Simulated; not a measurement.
# NaNF6 (built on the sites of a database entry of NaSbF6): a soft mode frozen in, part 3 of 3

Wanted: the energy along a soft mode of NaNF6 (built on the sites of a database entry of NaSbF6) and the structure at the end.

DFT PBEsol, scalar-relativistic, plane waves, PAW.

So far. Step 4 (The mode frozen in, largest atomic shift 0.32 Å): The run ends at a pressure of -2.18 GPa, with forces up to 0.53 eV/Å. Step 5 (Energy along the mode, all amplitudes (two of the runs …): The lowest of the steps tried is at 0.32 Å, 2.84 meV/atom below the parent; the bottom of the well need not coincide with a step.

The structure was built from a prototype and need not be the compound's stable phase.

### 7. The new phase in its own primitive cell

The relaxed structure is symmetrised, reduced to its primitive cell and relaxed tightly, as its phonons need.

input.yaml

```yaml
crystal:
  lattice:
    - [3.6798780985, -2.9030253407, 0.0]
    - [3.6798780985, 2.9030253407, 0.0]
    - [-3.3224828437, 0.0, 4.6183513412]
  atoms:
    - { symbol: Na, position: [0.5, 0.5, 0.5] }
    - { symbol: "N", position: [0.0, 0.0, 0.0] }
    - { symbol: F, position: [0.1939900255, 0.1939900255, 0.9703550132] }
    - { symbol: F, position: [0.3149312524, 0.9319115572, 0.2414838285] }
    - { symbol: F, position: [0.8060099745, 0.8060099745, 0.0296449868] }
    - { symbol: F, position: [0.6850687476, 0.0680884428, 0.7585161715] }
    - { symbol: F, position: [0.0680884428, 0.6850687476, 0.7585161715] }
    - { symbol: F, position: [0.9319115572, 0.3149312524, 0.2414838285] }
kpoints:
  mp_grid: { grid: [6, 6, 6] }
hamiltonian:
  xc: pbesol
scf:
  occupations: { method: fixed }
output:
  forces: true
  stress: true
  eigenvalues: true
relax:
  adjacent_minimum: "off"
  f_tol: 0.001
  max_steps: 60
  cell: { stress_tol: 0.01 }
```

Started as:

```console
> dft run input.yaml --threads 8 --pin off --max-ram 14336MiB --backend cpu --events-out ev --progress --plain --runs-dir out
```

Numbers of over 12 decimals in the logs are rounded to 6 here.

Log:

```text
[...]
Crystal: 8 atoms, lattice volume = 98.674 Å³
Basis set: ecut = 420 eV, 1941 PW (Γ), exchange–correlation on 64×64×80 points (8 copies of the dense FFT grid, shifted against one another)
Bands: 36, of which v1, the nominal top of the filled ones, is band 28 counted from 1 (27 counted from 0)
Symmetry: 4 space group operations
[...]
k-points: 68 of 216
[...]
atoms:
    - { symbol: Na, position: [0.5, 0.5, 0.5] }
    - { symbol: N, position: [0, 0, 0] }
    - { symbol: F, position: [0.193797, 0.193797, 0.970815] }
    - { symbol: F, position: [0.315704, 0.933083, 0.241211] }
    - { symbol: F, position: [0.806203, 0.806203, 0.029185] }
    - { symbol: F, position: [0.684296, 0.066917, 0.758789] }
    - { symbol: F, position: [0.066917, 0.684296, 0.758789] }
    - { symbol: F, position: [0.933083, 0.315704, 0.241211] }
[key lines of the parts left out:]
SCF converged after 7 iterations
Free energy (F): -6645.963744 eV
Fermi energy:    -0.596458 eV
P = ⅓ Tr σ = 0.0011 GPa (0.011 kbar)
```

Wall time 33 s (8 threads of Arm Neoverse V2, shared host); peak memory 0.58 GiB.

Step by step:

```csv
step,energy less that of the first step (eV),largest force component (eV/Å),pressure (GPa),volume (Å³)
1,0.0000,0.0007,0.00,98.67
2,0.0001,0.0010,0.00,98.69
3,0.0002,0.0011,0.00,98.71
4,0.0003,0.0005,0.00,98.73
5*,0.0000,0.0006,0.01,98.73
6,0.0005,0.0006,0.00,98.80
7*,-0.0001,0.0005,0.01,98.80
8,0.0003,0.0002,0.00,98.86
9*,-0.0001,0.0002,0.01,98.86
10,0.0002,0.0004,0.00,98.92
11*,0.0000,0.0003,0.01,98.92
12,0.0002,0.0002,0.00,98.96
13*,-0.0001,0.0003,0.01,98.96
14,0.0002,0.0005,0.00,99.00
15*,-0.0001,0.0004,0.00,99.00
16,0.0001,0.0008,0.00,99.04
17*,-0.0001,0.0009,0.00,99.04
```

Relaxation steps marked * repeat the geometry before them on a plane-wave basis chosen anew for their cell, so energy and pressure can jump there.

The run keeps the 4 symmetry operations that it works with, so distortions that break them were not tested.

```csv
cell as run,before,after,change
a (Å),4.687,4.693,+0.1 %
b (Å),4.687,4.693,+0.1 %
c (Å),5.689,5.720,+0.5 %
α (°),117.29,117.54,+0.2 %
β (°),117.29,117.54,+0.2 %
γ (°),76.54,76.52,-0.0 %
volume (Å³/atom),12.33,12.38,+0.4 %
```

Numbers from this step:

```
pressure           : 0.001083 GPa
gap on the k-mesh  : 2.019 eV
volume per atom    : 12.38 Å³
direct gap on mesh : 2.019 eV
```

The largest force component left is 0.89 meV/Å and the pressure is 0.001 GPa, within the tolerances set. The cell now holds 12.38 Å³/atom.

### 8. Modes of the new phase

A relaxed structure may still be a saddle point, so its zone-centre modes are computed. The response to a homogeneous field gives the Born charges and the dielectric tensor.

input.yaml

```yaml
crystal:
  lattice:
    - [3.6852228133, -2.9062513614, -0.0163405449]
    - [3.6852228133, 2.9062513614, -0.0163405449]
    - [-3.347816319, 0.0, 4.6385275186]
  atoms:
    - { symbol: Na, position: [0.5, 0.5, 0.5] }
    - { symbol: "N", position: [0.0, 0.0, 0.0] }
    - { symbol: F, position: [0.1937971945, 0.1937971945, 0.970814999] }
    - { symbol: F, position: [0.3157042246, 0.9330828401, 0.2412105456] }
    - { symbol: F, position: [0.8062028055, 0.8062028055, 0.029185001] }
    - { symbol: F, position: [0.6842957754, 0.0669171599, 0.7587894544] }
    - { symbol: F, position: [0.0669171599, 0.6842957754, 0.7587894544] }
    - { symbol: F, position: [0.9330828401, 0.3157042246, 0.2412105456] }
kpoints:
  mp_grid: { grid: [6, 6, 6] }
hamiltonian:
  xc: pbesol
scf:
  occupations: { method: fixed }
output:
  eigenvalues: true
phonons:
  method: dfpt
  dielectric: true
  rigid_motions: translations
```

Log:

```text
[...]
Crystal: 8 atoms, lattice volume = 99.041 Å³
Basis set: ecut = 420 eV, 1941 PW (Γ), exchange–correlation on 64×64×80 points (8 copies of the dense FFT grid, shifted against one another)
Bands: 36, of which v1, the nominal top of the filled ones, is band 28 counted from 1 (27 counted from 0)
Symmetry: 4 space group operations
k-points: 112 of 216 (irreducible under 1 space group operation, time reversal used)
[...]
SCF iter   1: F=—  HF=-6645.982803 eV  |F-HF|=—  |Δ(HF+E_count)|=         —  Δρ=1.15e-2  dr2=6.17e-2  ethr=1.77e-3  ⟨swp⟩=4.0  Hψ=14943  notcnv=0  defer=451
[...]
SCF iter  11: F=-6645.963744 eV  HF=-6645.963744 eV  |F-HF|=1.18e-11  |Δ(HF+E_count)|=  8.09e-11  Δρ=8.93e-8  dr2=9.22e-12  ethr=1.00e-12  ⟨swp⟩=5.0  Hψ=16182  notcnv=0
SCF 1 converged in 11 iterations: F = -6645.963744 eV  dr2 = 9.22e-12
[...]
NSCF: frozen V_eff on 3 k-points
DFPT response loops at Γ: preconditioner auto → none (the input reference at scf.mixing.eps_inf says where Resta's filter doesn't serve); β = 0.50; Broyden in place of MSR1
── the response to a field inside a basis, on 6×6×6 k-points: an SCF that follows is theirs, and a resumed run solves both again ──
Bands: 29, of which v1, the nominal top of the filled ones, is band 28 counted from 1 (27 counted from 0)
k-points: 63 of 216
[...]
Eigensolver: Dense (63 Hₖ)
SCF iter   1: F=—  HF=-6645.918142 eV  |F-HF|=—  |Δ(HF+E_count)|=         —  Δρ=5.82e-4  dr2=7.40e-5  ethr=1.00e-1
[...]
SCF iter   6: F=-6645.918140 eV  HF=-6645.918140 eV  |F-HF|=4.70e-8  |Δ(HF+E_count)|=   9.46e-9  Δρ=1.05e-5  dr2=7.97e-8  ethr=2.08e-10
SCF 1 converged in 6 iterations: F = -6645.918140 eV  dr2 = 7.97e-8
[...]
SCF converged after 11 iterations
Free energy (F): -6645.963744 eV
[...]
Internal energy: -6645.963744 eV  (E = F + TS)
E sigma→0 (E₀):  -6645.963744 eV
Fermi energy:    -0.596458 eV
[...]
--- Band table (eV; the first three rows and the last of 112) ---
  k-point 0: bands = [... 24 lower, -1.3494, -0.9097, -0.8543, -0.5965, 1.4230, 5.1081, 5.3485, 5.6764, ... 4 higher]
  k-point 1: bands = [... 24 lower, -1.3556, -0.9396, -0.8580, -0.6191, 1.5924, 5.0257, 5.1927, 5.6808, ... 4 higher]
  k-point 2: bands = [... 24 lower, -1.3532, -1.0110, -0.8540, -0.6409, 1.9050, 4.8578, 4.8640, 5.6892, ... 4 higher]
  k-point 111: bands = [... 24 lower, -1.5494, -0.8104, -0.7527, -0.6711, 1.7440, 4.9694, 5.3174, 5.8538, ... 4 higher]
--- Phonons (Γ-DFPT): 12 representative perturbations + reference, on 112 of 216 k-points (Σ response iterations 45) ---
  k mesh reduced under 1 symmetry operation, with k and −k counted as one. Each operation leaves every solved perturbation unchanged. A smaller set is not considered because the run solves the response to a homogeneous field
  ASR residual: 6.343e-5 → 0.000e0 eV/Å²; symmetrization residual: 4.144e-6 eV/Å²
[...]
ε∞ (high-frequency dielectric tensor):
        2.110033     0.000000     0.046153
        0.000000     2.223876     0.000000
        0.046153     0.000000     2.450300
  softest optical mode at Γ: -49.45 cm⁻¹; the repairs (sum rule, projections) moved no ω² at Γ by more than (1.80 cm⁻¹)²
  Born effective charges Z* (e; rows j = field, columns β = displacement):
    site 0:
         1.14586    0.00000    0.18752
         0.00000    1.05673    0.00000
         0.09799    0.00000    1.28107
    site 1:
         3.18064    0.00000    0.13700
         0.00000    3.71182    0.00000
         0.20016    0.00000    3.57343
    site 2:
        -1.23347   -0.00000   -0.00911
        -0.00000   -0.38051   -0.00000
         0.02484   -0.00000   -0.47577
    site 3:
        -0.46489    0.01875   -0.07658
         0.01673   -1.00188    0.54010
        -0.08696    0.55051   -0.97574
    site 4:
        -1.23347   -0.00000   -0.00911
        -0.00000   -0.38051   -0.00000
         0.02484   -0.00000   -0.47577
    site 5:
        -0.46489    0.01875   -0.07658
         0.01673   -1.00188    0.54010
        -0.08696    0.55051   -0.97574
    site 6:
        -0.46489   -0.01875   -0.07658
        -0.01673   -1.00188   -0.54010
        -0.08696   -0.55051   -0.97574
    site 7:
        -0.46489   -0.01875   -0.07658
        -0.01673   -1.00188   -0.54010
        -0.08696   -0.55051   -0.97574
  Z* charge neutrality: 5.056e-3 e pre-enforcement
  solved inside a basis spanned on kpoints, on 6×6×6 k-points, its susceptibility summed on 8×8×8: ε∞ is read to err by 4.9e-3, Z* by 1.3e-2 e (field_mesh: kpoints solves on kpoints); Z* is corrected for what the basis lacks
  optical modes at Γ without the LO–TO term, one row a degenerate level:
      ω (cm⁻¹)  modes    IR ((D/Å)²/amu)
        -49.45      1             4.3715
         35.66      1             1.5388
         66.18      1             0.0000
         74.51      1             0.0000
         83.42      1             0.0000
        128.12      1             6.1587
        260.66      1            12.1380
        314.78      1             2.3216
        319.98      1             2.4474
        341.22      1             1.5986
        344.20      1             8.1224
        366.62      1             0.0000
        370.68      1             0.0000
[...]
optical modes at Γ + LO–TO along q̂ = [1.0000, 0.0000, 0.0000]:
      ω (cm⁻¹)  modes    IR ((D/Å)²/amu)
[...]
optical modes at Γ + LO–TO along q̂ = [0.0000, 1.0000, 0.0000]:
      ω (cm⁻¹)  modes    IR ((D/Å)²/amu)
[...]
optical modes at Γ + LO–TO along q̂ = [0.0000, 0.0000, 1.0000]:
      ω (cm⁻¹)  modes    IR ((D/Å)²/amu)
[...]
341.22      1             1.5986
        366.62      1             0.0000
        370.68      1             0.0000
        392.97      1             6.9904
        446.62      1             7.0685
        459.04      1             0.0000
        486.79      1             0.0000
        493.62      1             0.0000
        586.60      1             0.0000
        662.18      1            12.8623
        687.24      1            11.7941
        793.96      1            21.2704
```

The job ended after 1.8 min (8 threads; peak memory 1.8 GiB).

Numbers from this step:

```
sum-rule residual before enforcement                    : 6.34e-5 eV/Å²
miss of the charge sum rule                             : 0.005056 e
estimated error of the dielectric tensor                : 0.004893
estimated error of the Born charges                     : 0.01317 e
point group                                             : 2/m
highest optical mode at the zone centre (no LO-TO term) : 699.6 cm⁻¹
lowest optical zone-centre mode                         : -49.45 cm⁻¹
mean high-frequency dielectric constant                 : 2.261
largest Born charge (third of the trace)                : 3.489 e
top of the zone-centre spectrum with the field          : 794.6 cm⁻¹
```

Without the LO-TO term. Patterns of degenerate modes are one choice out of their space. Modes at Γ, with each element's share of the kinetic energy (negative means imaginary):

```csv
mode,frequency (cm⁻¹),symmetry,Na %,N %,F %
1,-49.5,Bu,80,3,18
2,0.0,acoustic,15,9,75
3,0.0,acoustic,15,9,75
4,0.0,acoustic,15,9,75
5,35.7,Au,85,1,14
6,66.2,Bg,0,0,100
7,74.5,Ag,0,0,100
8,83.4,Bg,0,0,100
9,128.1,Bu,78,1,21
10,260.7,Au,0,21,79
11,314.8,Au,0,4,96
12,320.0,Bu,0,7,93
13,341.2,Au,0,2,98
14,344.2,Bu,6,18,76
15,366.6,Bg,0,0,100
16,370.7,Ag,0,0,100
17,396.0,Bu,5,19,76
18,459.0,Ag,0,0,100
19,486.8,Bg,0,0,100
20,493.6,Ag,0,0,100
21,586.6,Ag,0,0,100
22,662.2,Au,0,62,38
23,681.7,Bu,0,68,32
24,699.6,Bu,1,67,32
```

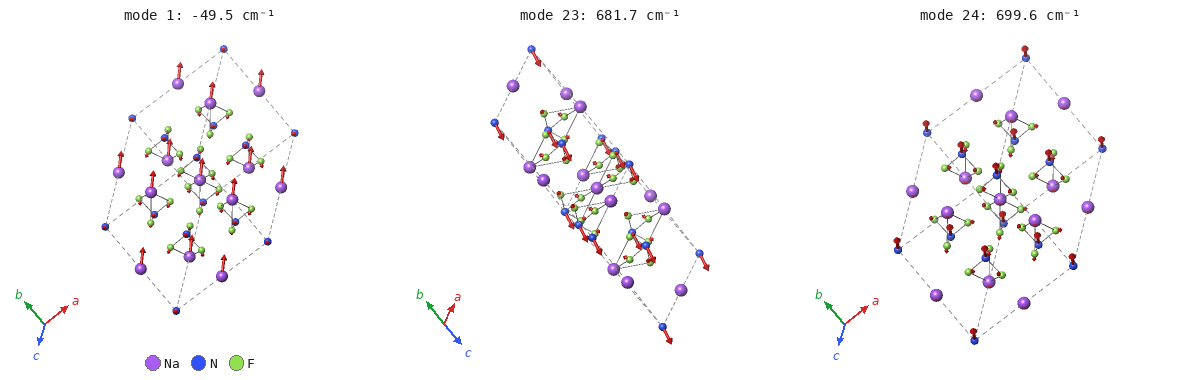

Displacement patterns of modes 1, 23 and 24 at Γ; arrows are exaggerated. Bonds to atoms that aren't drawn are left out. Some periodic images of atoms are drawn too.

Optical modes at the zone centre, without and with the macroscopic field of the longitudinal modes; each column is sorted by frequency, so a row need not hold one and the same mode. Modes with and without the field, by row:

```csv
rank among optical modes,no field (cm⁻¹),"q along (1, 0, 0) (cm⁻¹)","q along (0, 1, 0) (cm⁻¹)","q along (0, 0, 1) (cm⁻¹)"
1,-49.5,-48.6,-49.5,35.7
2,35.7,35.7,66.2,66.2
3,66.2,66.2,74,74.5
4,74.5,74.5,74.5,75.8
5,83.4,83.4,83.4,83.4
6,128.1,177.1,128.1,193.8
7,260.7,260.7,303,260.7
8,314.8,314.8,320,314.8
9,320,325.9,334.1,323.6
10,341.2,341.2,344.2,341.2
11,344.2,346.8,366.6,366.6
12,366.6,366.6,370.7,370.7
13,370.7,370.7,396,393
14,396,459,435.8,446.6
15,459,461.8,459,459
16,486.8,486.8,486.8,486.8
17,493.6,493.6,493.6,493.6
18,586.6,586.6,586.6,586.6
19,662.2,662.2,681.7,662.2
20,681.7,691.9,699.6,687.2
21,699.6,794.6,787,794
```

Born charge (rows field, columns displacement) (e), principal values of the symmetric part by kind of site:

```csv
atom,atoms with these values,low,middle,high,mean
Na1,1,1.06,1.06,1.37,1.16
N2,1,3.12,3.64,3.71,3.49
F3,2,-1.23,-0.48,-0.38,-0.70
F4,4,-1.54,-0.50,-0.41,-0.81
```

In full for N2:

```
3.18 0.00 0.14
0.00 3.71 0.00
0.20 0.00 3.57
```

High-frequency dielectric tensor:

```
2.11 0.00 0.05
0.00 2.22 0.00
0.05 0.00 2.45
```

Transverse modes; imaginary modes are left out. Infrared lines, with heights relative to the strongest:

```csv
position (cm⁻¹),label,relative intensity
36,Au,12
66,Bg,0.0
74,Ag,0.0
83,Bg,0.0
128,Bu,48
261,Au,94
315,Au,18
320,Bu,19
341,Au,12
344,Bu,63
367,Bg,0.0
371,Ag,0.0
396,Bu,53
459,Ag,0.0
487,Bg,0.0
494,Ag,0.0
587,Ag,0.0
662,Au,99
682,Bu,87
700,Bu,100
```

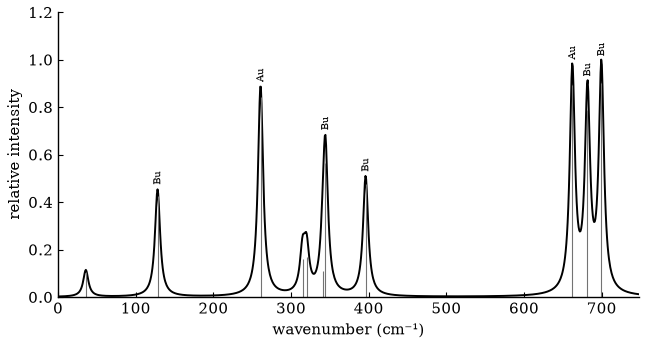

The infrared spectrum, broadened with Lorentzians of width 8 cm⁻¹; bars mark the lines.

Before it was imposed, the acoustic sum rule was missed by 6.3e-5 eV/Å² and the charge sum rule by 0.0051 e. Small misses are needed for a sound result but don't prove that mesh and cutoff are converged. The lowest optical mode is imaginary, 49.5i cm⁻¹, so the energy falls along it.

### 9. Results

| Quantity | Value |
| --- | --- |
| unstable mode of the parent | q = (0, 0, 0), 70i cm⁻¹ |
| depth at the lowest point sampled | 2.84 meV/atom |
| largest atomic shift at that point | 0.32 Å |
| space group reached (within 0.01 Å) | C2/m |
| energy gained over the parent (first relaxation, on the mesh of the frozen mode) | 46.0 meV/atom |
| volume per atom, phase reached | 12.4 Å³ |
| gap on the k-mesh, phase reached | 2.02 eV |
| lowest optical zone-centre mode, phase reached | -49.5 cm⁻¹ |
| highest optical mode at the zone centre (no LO-TO term), phase reached | 700 cm⁻¹ |

Along this mode the structure falls into C2/m, 46.0 meV/atom below the parent. At the parent's cell the well is 2.842 meV/atom deep on the steps tried, with its lowest point at a shift of 0.32 Å. Relaxing atoms and cell changes the gain by +43.18 meV/atom against the lowest step (energies at zero smearing). Most of the total comes from this relaxation. The new phase still has an imaginary mode at the zone centre of its cell, so it is a saddle point on the way to a lower structure. Of the 4 patterns followed to their end from this parent, this one ends 3.18 meV/atom above the lowest, R-3. Each path keeps the symmetry of its pattern, so a lower phase may lie along a pattern not tried. The program warns that the interpolation holds no quadrupole term, so branches close to Γ can be off in this crystal. The starting cell was built on a prototype and not taken from a measurement, so the phase need not exist.

[Logs are printed without paths, hosts, clocks, repeated set-up lines and the standing remarks that a program may print on its own settings, such as how far it seeks lower states.]

[Hosts, paths, dates, database ids (printed as entryN), source tags and the programs' standing remarks are cut or masked in the printed files.]
